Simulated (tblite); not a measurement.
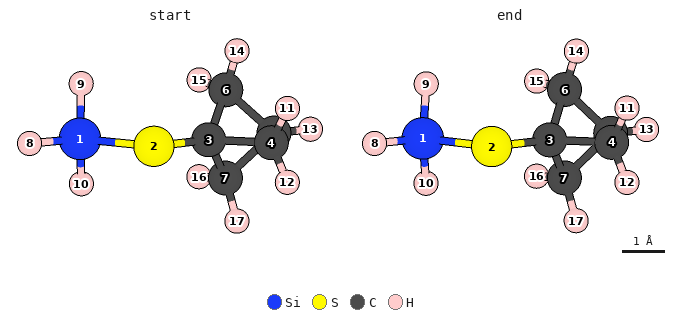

The structure of C5H10SSi before (left) and after (right) a relaxation, at one scale.

Style: ball-and-stick. Shown face on.

These are results of GFN2-xTB geometry optimisation, gas phase (tblite), not measurements. 

Summarise the run.

After 38 geometry steps the energy has fallen by 0.284 eV. The largest move after the best rigid fit is that of an H atom, 0.13 Å. By element the largest moves are H 0.13 Å, S 0.09 Å, Si 0.09 Å, C 0.08 Å. Among the contacts that change: C–S 1.704 → 1.800 Å, C–C 1.587 → 1.537 Å, H–Si 1.484 → 1.451 Å, C–C 1.563 → 1.536 Å. Bond angles that change, for instance: S–Si–H 109.3° → 103.0°, Si–S–C 105.3° → 100.7°, C–C–C 84.2° → 87.7°. Cost: 0.85 s on 1 thread of Intel(R) Xeon(R) Processor @ 2.50GHz, with other jobs on the host.
